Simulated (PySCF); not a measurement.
# Run report: SiHBr, polarizability calculation

SiHBr, SMILES [SiH]Br, computed with wB97/cc-pVTZ, RKS, dispersion D4, sfX2C (PySCF 2.14.0).

The run did not end well. The geometry comes from this level: embedded from SMILES, force field.

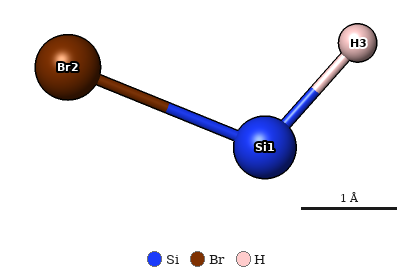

The input geometry (ball-and-stick view, seen on its broad side; atoms are numbered from 1 in the order of the input).

## Input (input.py)
```python
import numpy
from pyscf import gto, dft
from pyscf.prop.polarizability import rks
from rdkit import Chem
from rdkit.Chem import AllChem

rd = Chem.AddHs(Chem.MolFromSmiles('[SiH]Br'))
AllChem.EmbedMolecule(rd, randomSeed=652)
AllChem.UFFOptimizeMolecule(rd)
xyz = rd.GetConformer().GetPositions()
geom = [(a.GetSymbol(), tuple(x)) for a, x in zip(rd.GetAtoms(), xyz)]
for s, x in geom:
    print('%-2s %12.6f %12.6f %12.6f' % (s, *x))

mol = gto.M(
    atom=geom,
    max_memory=1860,
    spin=0,
    basis='cc-pvtz',
    verbose=3,
)

calc0 = dft.RKS(mol, xc='wb97')
calc0 = calc0.sfx2c1e()
calc0.disp = 'd4'
calc0.kernel()

etot = calc0.e_tot
print('E = %.10f Eh' % etot)
pol = rks.Polarizability(calc0)
alpha = pol.polarizability()
print('isotropic polarizability %.4f bohr^3' % (numpy.trace(alpha) / 3))
alpha_w = pol.polarizability_with_freq(freq=0.0656)
```

Launched with:
```bash
OMP_NUM_THREADS=1 python input.py
```

## The program's output
```
[20:55:30] UFFTYPER: Unrecognized charge state for atom: 0
[20:55:30] UFFTYPER: Unrecognized charge state for atom: 0
Si    -0.370488     0.650029    -0.000000
Br     1.718095    -0.201107     0.000000
H     -1.347608    -0.448922    -0.000000
converged SCF energy = -2889.64962858508
E = -2889.6496285851 Eh
isotropic polarizability 48.2753 bohr^3
```

## Outcome

```json
{"quantity": "outcome", "value": "stopped at the time limit"}
{"quantity": "basis functions", "value": "91"}
{"quantity": "hardware", "value": "1 thread of Arm Neoverse V1, 24 GiB of memory available, shared host"}
{"quantity": "wall time", "value": "9.6 min"}
{"quantity": "peak memory", "value": "0.45 GiB"}
```

The run was cut off by its time limit, so the output is incomplete.
